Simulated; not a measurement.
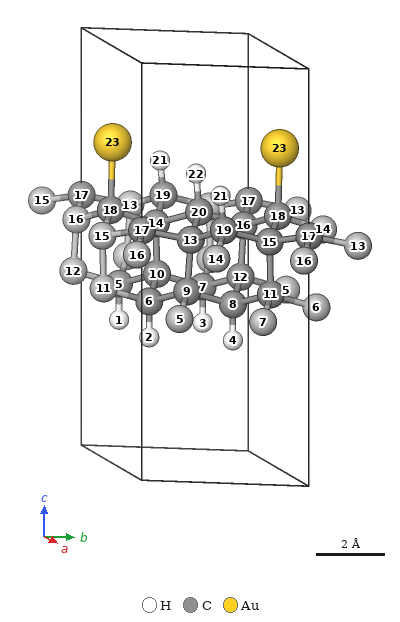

Fig. 1: The starting structure (ball-and-stick view of the cell of the calculation, with the vacuum cut short, seen slightly off an axis; neighbours outside the cell are drawn fainter; atoms are numbered from 1 in the order of the input). An atom can appear more than once, as a periodic image.

**Molecular dynamics, with input and output: AuH$_{6}$C$_{16}$ (part 1 of 4)**

The run: molecular dynamics of AuH$_{6}$C$_{16}$ (slab, 23 atoms in the cell). Method and program: DFT PBE, scalar-relativistic, plane waves, PAW, PAW set soft_1, spin-polarised.

The input holds or restrains some coordinates. It belongs to a series of runs on one base structure; here: dynamics from the last frame of the run before. Figures and captions count atoms from 1; the log counts them from 0 in places.

## The input
```yaml
accuracy: low
crystal:
  lattice:
    - [5.048742, 0.0, 0.0]
    - [2.524371, 4.372339, 0.0]
    - [0.0, 0.0, 17.776426]
  atoms:
    - { symbol: H, position: [0.1666667, 0.1666667, 0.0562543] }
    - { symbol: H, position: [0.6666667, 0.1666667, 0.0562543] }
    - { symbol: H, position: [0.1666667, 0.6666667, 0.0562543] }
    - { symbol: H, position: [0.6666667, 0.6666667, 0.0562543] }
    - { symbol: C, position: [0.1666667, 0.1666667, 0.118134] }
    - { symbol: C, position: [0.6666667, 0.1666667, 0.118134] }
    - { symbol: C, position: [0.1666667, 0.6666667, 0.118134] }
    - { symbol: C, position: [0.6666667, 0.6666667, 0.118134] }
    - { symbol: C, position: [-0.1666667, 0.3333333, 0.147121] }
    - { symbol: C, position: [0.3333333, 0.3333333, 0.147121] }
    - { symbol: C, position: [-0.1666667, 0.8333333, 0.147121] }
    - { symbol: C, position: [0.3333333, 0.8333333, 0.147121] }
    - { symbol: C, position: [-0.16425341, 0.35400172, 0.23629339] }
    - { symbol: C, position: [0.35201906, 0.31998645, 0.23474952] }
    - { symbol: C, position: [-0.16273699, 0.82486628, 0.23790676] }
    - { symbol: C, position: [0.32154901, 0.85556511, 0.23507214] }
    - { symbol: C, position: [-0.02545493, 0.01241479, 0.25773824] }
    - { symbol: C, position: [0.51231342, -0.00778, 0.26441431] }
    - { symbol: C, position: [0.024798, 0.48342767, 0.26551779] }
    - { symbol: C, position: [0.48656937, 0.52997864, 0.2651458] }
    - { symbol: H, position: [0.07387342, 0.44545632, 0.32754967] }
    - { symbol: H, position: [0.49032309, 0.5107401, 0.33090376] }
    - { symbol: Au, position: [0.50865589, 0.0041924, 0.38064743], spin: 1.0 }
magnetization:
  spin_polarized: true
basis:
  ecutwfc: 420.0
kpoints:
  mp_grid: { grid: [2, 2, 1] }
hamiltonian:
  xc: pbe
  pseudopotentials: { kind: paw, paw: { folder: soft_1 } }
scf:
  occupations: { method: fermi_dirac, width: 0.05 }
  lower_state_search: "off"
md:
  timestep: 0.5
  n_steps: 100
  ensemble: nvt_langevin
  temperature: 1800.0
  initial_velocities: maxwell_boltzmann
  seed: 717648
  friction: 0.05
  constraints: [{ sites: [0, 1, 2, 3, 4, 5, 6, 7, 8, 9, 10, 11] }]
```

Run as:
```bash
dft run input.yaml --threads 1 --pin off --max-ram 3072MiB --backend cpu --events-out ev --progress --plain --runs-dir out
```

## What the program printed
```
Warning: md: disabling space-group detection — thermal motion breaks the input geometry's symmetry, so no spatial operation reduces the k-mesh or symmetrises the density; time reversal is kept, so that k and −k are solved as one point where they differ and the mesh holds both, and exact exchange and, on two spinor components, a DFT+U term hold to it where the run has them: on two components no moment then forms, and a state that bears one, which a typed moment (crystal.atoms[].spin; refused beside efield: under a hybrid functional) reaches, can lie lower, under hf by electronvolts; crystal.symmetry.detect: false (a key that needs symmetry detection or time reversal refuses this as the deck is read) with time_reversal: false beside it drops time reversal too
Engine: dft, aarch64-unknown-linux-gnu
Pseudopotentials: kind: paw
Pseudopotential: H, paw, valence charge 1, recommended cutoff 420 eV (normal), [file]
Pseudopotential: C, paw, valence charge 4, recommended cutoff 420 eV (normal), [file]
Pseudopotential: Au, paw, valence charge 19, recommended cutoff 420 eV (normal), [file]
Functional definition: PBE
  parameter kappa = 0.804
  parameter beta = 0.06672455060314922
  exchange = pbe_x(kappa = kappa, mu = beta*pi^2/3)
  correlation = pbe_c(beta = beta)
Crystal: 23 atoms, lattice volume = 392.411 Å³
Basis set: ecut = 420 eV, 7721 PW (Γ), exchange–correlation on 72×72×240 points (8 copies of the dense FFT grid, shifted against one another)
Bands: 68, of which v1, the nominal top of the filled ones, is band 45 counted from 1 (44 counted from 0)
Symmetry: 1 space group operations
k-points: 4
Non-local potential: H, projectors of the file, l = 0: 2, l = 1: 1
Non-local potential: C, projectors of the file, l = 0: 2, l = 1: 2, l = 2: 1
Non-local potential: Au, projectors of the file, l = 0: 3, l = 1: 2, l = 2: 2, l = 3: 1
PAW form: soft (Blöchl's): semilocal exchange-correlation on the pseudo side does not see the compensation charge
PAW one-centre angular grid: H, 110 points (default); XC on 64 Gauss nodes
PAW one-centre angular grid: C, 110 points (default); XC on 64 Gauss nodes
PAW one-centre angular grid: Au, 590 points (default); XC on 64 Gauss nodes
Initial density: superposition of atomic densities (neutral atoms: chi_scale 0, normalization atom)
Starting moments: Σ|m| = 1 μB on 1 of 23 sites
Initial wavefunctions: pseudopotential atomic-orbital guess
Functional: x = pbe(κ = 0.804, μ = 0.2195149727645171), c = pbe(β = 0.06672455060314922)
SCF iter   1: F=—  HF=-17266.163212 eV  |F-HF|=—  |Δ(HF+E_count)|=         —  Δρ=4.64e-2 (↑4.64e-2 ↓4.45e-2)  dr2=5.38e1  dr2_m=2.74e-1  M=0.944 μB ∫|m|=0.950 μB  β_m=0.30  ethr=3.10e-3  ⟨swp⟩=8.0  Hψ=2864  notcnv=0  defer=71
preconditioner: auto → Resta (q_TF=auto, 2.131 Å⁻¹)  ε∞=2.2  [insulator: Δε(μ)=0.264 eV  Ē_g=15.367 eV  σ=0.050 eV  W_gap=0.87  n_scr=66 (ndim 8)  ℏωp=16.9 eV  f_vac=0.543  D(μ)=1.56/eV (n_scr^D=4)  ε∞_Penn≈2.2  vacuum switching on, ρ_ref=1.7e-2 e/Å³]
spin=Collinear: Resta preconditioning applied to the charge; magnetization (m = ρ↑ − ρ↓) channel mixes plain (no charge-response kernel on spin).
SCF iter   2: F=—  HF=-17258.338366 eV  |F-HF|=—  |Δ(HF+E_count)|=    7.82e0  Δρ=3.23e-2 (↑2.68e-2 ↓3.23e-2)  dr2=1.23e1  dr2_m=4.05e-1  M=0.251 μB ∫|m|=0.259 μB  β_m=0.30  ethr=3.10e-3  ⟨swp⟩=4.0  Hψ=1151  notcnv=0  defer=146
preconditioner: auto → LDOS  [metal: Δε(μ)=0.020 eV  Ē_g=14.738 eV  σ=0.050 eV  W_gap=0.10  n_scr=66 (ndim 8)  ℏωp=16.9 eV  f_vac=0.548  D(μ)=6.02/eV (n_scr^D=38)]
spin=Collinear: LDOS preconditioning applied to the charge; magnetization (m = ρ↑ − ρ↓) channel mixes plain (no charge-response kernel on spin).
SCF iter   3: F=—  HF=-17256.360064 eV  |F-HF|=—  |Δ(HF+E_count)|=    1.98e0  Δρ=2.17e-2 (↑1.84e-2 ↓2.17e-2)  dr2=5.25e0  dr2_m=2.13e-1  M=0.289 μB ∫|m|=0.300 μB  β_m=0.30  ethr=3.10e-3  ⟨swp⟩=3.9  Hψ=962  notcnv=0  defer=134
SCF iter   4: F=—  HF=-17255.289270 eV  |F-HF|=—  |Δ(HF+E_count)|=    1.07e0  Δρ=8.53e-3 (↑8.39e-3 ↓8.53e-3)  dr2=5.41e-1  dr2_m=1.27e-1  M=0.472 μB ∫|m|=0.482 μB  β_m=0.30  ethr=3.10e-3  ⟨swp⟩=3.6  Hψ=1002  notcnv=0  defer=122
SCF iter   5: F=—  HF=-17255.317939 eV  |F-HF|=—  |Δ(HF+E_count)|=   2.87e-2  Δρ=8.29e-3 (↑4.13e-3 ↓8.29e-3)  dr2=2.80e-1  dr2_m=1.12e-1  M=0.703 μB ∫|m|=0.711 μB  β_m=0.30  ethr=6.08e-4  ⟨swp⟩=2.4  Hψ=798  notcnv=0  defer=122
SCF iter   6: F=—  HF=-17255.379451 eV  |F-HF|=—  |Δ(HF+E_count)|=   6.15e-2  Δρ=7.49e-3 (↑4.58e-3 ↓7.49e-3)  dr2=1.59e-1  dr2_m=1.22e-1  M=0.923 μB ∫|m|=0.936 μB  β_m=0.30  ethr=3.15e-4  ⟨swp⟩=2.6  Hψ=552  notcnv=0  defer=122
SCF iter   7: F=—  HF=-17255.438231 eV  |F-HF|=—  |Δ(HF+E_count)|=   5.88e-2  Δρ=6.05e-3 (↑4.06e-3 ↓6.05e-3)  dr2=6.15e-2  dr2_m=8.75e-2  M=0.990 μB ∫|m|=1.010 μB  β_m=0.30  ethr=1.78e-4  ⟨swp⟩=2.8  Hψ=606  notcnv=0  defer=122
SCF iter   8: F=—  HF=-17255.478408 eV  |F-HF|=—  |Δ(HF+E_count)|=   4.02e-2  Δρ=4.40e-3 (↑3.47e-3 ↓4.40e-3)  dr2=9.90e-3  dr2_m=5.37e-2  M=0.998 μB ∫|m|=1.029 μB  β_m=0.30  ethr=6.91e-5  ⟨swp⟩=3.2  Hψ=816  notcnv=0  defer=122
Mixer restart at iter 8: flushing history
spin-set hold released at iteration 8 (site moments contracting): the magnetisation degrees of freedom join the quasi-Newton model from the next iteration; the mixer history was flushed
SCF iter   9: F=—  HF=-17255.511756 eV  |F-HF|=—  |Δ(HF+E_count)|=   3.33e-2  Δρ=3.23e-3 (↑2.88e-3 ↓3.23e-3)  dr2=3.07e-3  dr2_m=3.27e-2  M=1.000 μB ∫|m|=1.041 μB  β_m=0.65  ethr=1.11e-5  ⟨swp⟩=2.4  Hψ=947  notcnv=0  defer=122
SCF iter  10: F=—  HF=-17255.572289 eV  |F-HF|=—  |Δ(HF+E_count)|=   6.05e-2  Δρ=1.09e-3 (↑6.88e-4 ↓1.09e-3)  dr2=5.04e-2  dr2_m=5.28e-4  M=1.000 μB ∫|m|=1.078 μB  β_m=0.48  ethr=3.45e-6  ⟨swp⟩=4.9  Hψ=1192  notcnv=0  defer=122
SCF iter  11: F=—  HF=-17255.564435 eV  |F-HF|=—  |Δ(HF+E_count)|=   7.85e-3  Δρ=4.21e-4 (↑2.66e-4 ↓4.21e-4)  dr2=4.01e-3  dr2_m=2.17e-4  M=1.000 μB ∫|m|=1.086 μB  β_m=0.39  ethr=3.45e-6  ⟨swp⟩=3.4  Hψ=1163  notcnv=0  defer=125
SCF iter  12: F=—  HF=-17255.563845 eV  |F-HF|=—  |Δ(HF+E_count)|=   5.90e-4  Δρ=2.02e-4 (↑1.84e-4 ↓2.02e-4)  dr2=6.98e-5  dr2_m=1.13e-4  M=1.000 μB ∫|m|=1.088 μB  β_m=0.55  ethr=3.45e-6  ⟨swp⟩=2.0  Hψ=621  notcnv=0  defer=125
SCF iter  13: F=—  HF=-17255.563876 eV  |F-HF|=—  |Δ(HF+E_count)|=   3.15e-5  Δρ=1.02e-4 (↑1.02e-4 ↓8.54e-5)  dr2=1.52e-4  dr2_m=2.17e-5  M=1.000 μB ∫|m|=1.091 μB  β_m=0.48  ethr=7.84e-8  ⟨swp⟩=3.1  Hψ=1093  notcnv=0  defer=125
SCF iter  14: F=—  HF=-17255.563871 eV  |F-HF|=—  |Δ(HF+E_count)|=   5.23e-6  Δρ=4.49e-5 (↑4.48e-5 ↓4.49e-5)  dr2=1.70e-5  dr2_m=5.86e-6  M=1.000 μB ∫|m|=1.092 μB  β_m=0.48  ethr=7.84e-8  ⟨swp⟩=2.9  Hψ=1000  notcnv=0  defer=125
SCF iter  15: F=—  HF=-17255.563843 eV  |F-HF|=—  |Δ(HF+E_count)|=   2.80e-5  Δρ=1.87e-5 (↑1.87e-5 ↓1.83e-5)  dr2=1.13e-6  dr2_m=1.06e-6  M=1.000 μB ∫|m|=1.093 μB  β_m=0.51  ethr=1.90e-8  ⟨swp⟩=2.0  Hψ=707  notcnv=0  defer=125
SCF iter  16: F=—  HF=-17255.563844 eV  |F-HF|=—  |Δ(HF+E_count)|=   8.80e-7  Δρ=8.98e-6 (↑7.40e-6 ↓8.98e-6)  dr2=1.15e-7  dr2_m=2.12e-7  M=1.000 μB ∫|m|=1.093 μB  β_m=0.58  ethr=1.27e-9  ⟨swp⟩=2.2  Hψ=746  notcnv=0  defer=125
iter 17 did not close the SCF: its close was put off for a magnetic moment that had not settled (scf_convergence_deferred on its scf_iter line)
SCF iter  17: F=-17255.563844 eV  HF=-17255.563844 eV  |F-HF|=3.02e-8  |Δ(HF+E_count)|=   2.63e-7  Δρ=3.35e-6 (↑3.35e-6 ↓3.05e-6)  dr2=1.87e-8  dr2_m=3.27e-8  M=1.000 μB ∫|m|=1.094 μB  β_m=0.65  ethr=1.12e-10  ⟨swp⟩=5.0  Hψ=1621  notcnv=0
iter 18 did not close the SCF: its close was put off for a magnetic moment that had not settled (scf_convergence_deferred on its scf_iter line)
SCF iter  18: F=-17255.563844 eV  HF=-17255.563844 eV  |F-HF|=9.28e-9  |Δ(HF+E_count)|=   5.30e-8  Δρ=1.21e-6 (↑1.12e-6 ↓1.21e-6)  dr2=1.39e-8  dr2_m=2.81e-9  M=1.000 μB ∫|m|=1.094 μB  β_m=0.57  ethr=2.10e-11  ⟨swp⟩=1.4  Hψ=1702  notcnv=0
SCF iter  19: F=-17255.563844 eV  HF=-17255.563844 eV  |F-HF|=1.78e-10  |Δ(HF+E_count)|=  8.37e-10  Δρ=4.97e-7 (↑4.97e-7 ↓4.58e-7)  dr2=6.93e-10  dr2_m=6.63e-10  M=1.000 μB ∫|m|=1.094 μB  ethr=1.56e-11  ⟨swp⟩=2.0  Hψ=1477  notcnv=0
SCF 1 converged in 19 iterations: F = -17255.563844 eV  dr2 = 6.93e-10
  greatest PAW one-centre occupation: 1.000 electrons in one spin orbital (limit 2), on the Au atom at site 22 (counted from 0), in its partial waves of l = 0
md step     0: t =     0.00 fs  T =  1800.0 K  F+E_penalty+E_count = -17255.56384447 eV  E_kin = 2.559348 eV  (19 SCF iters)
Initial density: handed on by an earlier stage of this run
Starting moments: Σ|m| = 1 μB on 1 of 23 sites; this step starts from the density that it was given
[...]
Initial wavefunctions: those handed on with the density
preconditioner: auto → Resta (q_TF=auto, 2.131 Å⁻¹)  ε∞=2.5  [insulator: Δε(μ)=0.981 eV  Ē_g=13.951 eV  σ=0.050 eV  W_gap=1.00  n_scr=66 (ndim 8)  ℏωp=16.9 eV  f_vac=0.564  D(μ)=0.00/eV (n_scr^D=0)  ε∞_Penn≈2.5  vacuum switching on, ρ_ref=1.4e-2 e/Å³]
spin=Collinear: Resta preconditioning applied to the charge; magnetization (m = ρ↑ − ρ↓) channel mixes plain (no charge-response kernel on spin).
md step     1: t =     0.50 fs  T =  1792.9 K  F+E_penalty+E_count = -17255.56901548 eV  E_kin = 2.549312 eV  (9 SCF iters)
[... from here on the SCF iterations and repeated set-up lines of each step are left out, up to the last step ...]
md step     2: t =     1.00 fs  T =  1519.1 K  F+E_penalty+E_count = -17255.51240101 eV  E_kin = 2.159930 eV  (9 SCF iters)
md step     3: t =     1.50 fs  T =  1472.6 K  F+E_penalty+E_count = -17255.38026444 eV  E_kin = 2.093794 eV  (9 SCF iters)
md step     4: t =     2.00 fs  T =  1031.9 K  F+E_penalty+E_count = -17255.19936303 eV  E_kin = 1.467170 eV  (9 SCF iters)
md step     5: t =     2.50 fs  T =  1107.2 K  F+E_penalty+E_count = -17255.02240890 eV  E_kin = 1.574295 eV  (8 SCF iters)
md step     6: t =     3.00 fs  T =   992.4 K  F+E_penalty+E_count = -17254.90511400 eV  E_kin = 1.411042 eV  (8 SCF iters)
md step     7: t =     3.50 fs  T =  1070.5 K  F+E_penalty+E_count = -17254.90014630 eV  E_kin = 1.522119 eV  (8 SCF iters)
md step     8: t =     4.00 fs  T =  1008.1 K  F+E_penalty+E_count = -17254.98380124 eV  E_kin = 1.433435 eV  (8 SCF iters)
md step     9: t =     4.50 fs  T =  1291.2 K  F+E_penalty+E_count = -17255.08653448 eV  E_kin = 1.835963 eV  (8 SCF iters)
md step    10: t =     5.00 fs  T =  1277.8 K  F+E_penalty+E_count = -17255.16222760 eV  E_kin = 1.816865 eV  (9 SCF iters)
md step    11: t =     5.50 fs  T =  1229.6 K  F+E_penalty+E_count = -17255.19073588 eV  E_kin = 1.748291 eV  (8 SCF iters)
md step    12: t =     6.00 fs  T =  1246.7 K  F+E_penalty+E_count = -17255.15845824 eV  E_kin = 1.772623 eV  (8 SCF iters)
md step    13: t =     6.50 fs  T =  1339.8 K  F+E_penalty+E_count = -17255.09172993 eV  E_kin = 1.904962 eV  (8 SCF iters)
md step    14: t =     7.00 fs  T =  1373.9 K  F+E_penalty+E_count = -17255.01510945 eV  E_kin = 1.953540 eV  (8 SCF iters)
md step    15: t =     7.50 fs  T =  1307.0 K  F+E_penalty+E_count = -17254.94336621 eV  E_kin = 1.858305 eV  (8 SCF iters)
md step    16: t =     8.00 fs  T =  1316.0 K  F+E_penalty+E_count = -17254.89203410 eV  E_kin = 1.871159 eV  (8 SCF iters)
md step    17: t =     8.50 fs  T =  1295.2 K  F+E_penalty+E_count = -17254.85618661 eV  E_kin = 1.841543 eV  (8 SCF iters)
md step    18: t =     9.00 fs  T =  1269.0 K  F+E_penalty+E_count = -17254.83772916 eV  E_kin = 1.804323 eV  (8 SCF iters)
md step    19: t =     9.50 fs  T =  1286.6 K  F+E_penalty+E_count = -17254.84325237 eV  E_kin = 1.829316 eV  (8 SCF iters)
md step    20: t =    10.00 fs  T =  1463.8 K  F+E_penalty+E_count = -17254.88406360 eV  E_kin = 2.081319 eV  (8 SCF iters)
md step    21: t =    10.50 fs  T =  1376.3 K  F+E_penalty+E_count = -17254.96744072 eV  E_kin = 1.956971 eV  (8 SCF iters)
md step    22: t =    11.00 fs  T =  1569.4 K  F+E_penalty+E_count = -17255.08010384 eV  E_kin = 2.231404 eV  (8 SCF iters)
md step    23: t =    11.50 fs  T =  1675.2 K  F+E_penalty+E_count = -17255.16894391 eV  E_kin = 2.381970 eV  (8 SCF iters)
md step    24: t =    12.00 fs  T =  1813.2 K  F+E_penalty+E_count = -17255.19495342 eV  E_kin = 2.578081 eV  (8 SCF iters)
md step    25: t =    12.50 fs  T =  1805.8 K  F+E_penalty+E_count = -17255.13225460 eV  E_kin = 2.567602 eV  (8 SCF iters)
md step    26: t =    13.00 fs  T =  1685.9 K  F+E_penalty+E_count = -17254.93898692 eV  E_kin = 2.397126 eV  (8 SCF iters)
md step    27: t =    13.50 fs  T =  1575.0 K  F+E_penalty+E_count = -17254.67939407 eV  E_kin = 2.239410 eV  (8 SCF iters)
md step    28: t =    14.00 fs  T =  1350.5 K  F+E_penalty+E_count = -17254.48025179 eV  E_kin = 1.920215 eV  (8 SCF iters)
md step    29: t =    14.50 fs  T =  1317.5 K  F+E_penalty+E_count = -17254.42233457 eV  E_kin = 1.873345 eV  (8 SCF iters)
md step    30: t =    15.00 fs  T =  1319.6 K  F+E_penalty+E_count = -17254.47937065 eV  E_kin = 1.876232 eV  (9 SCF iters)
```

The PBE dynamics run behind this (23 atoms in its input) took 24 min of wall time on one thread of Arm Neoverse V1, with a peak memory of 0.69 GiB. The host was shared with other jobs. The program was a development build.
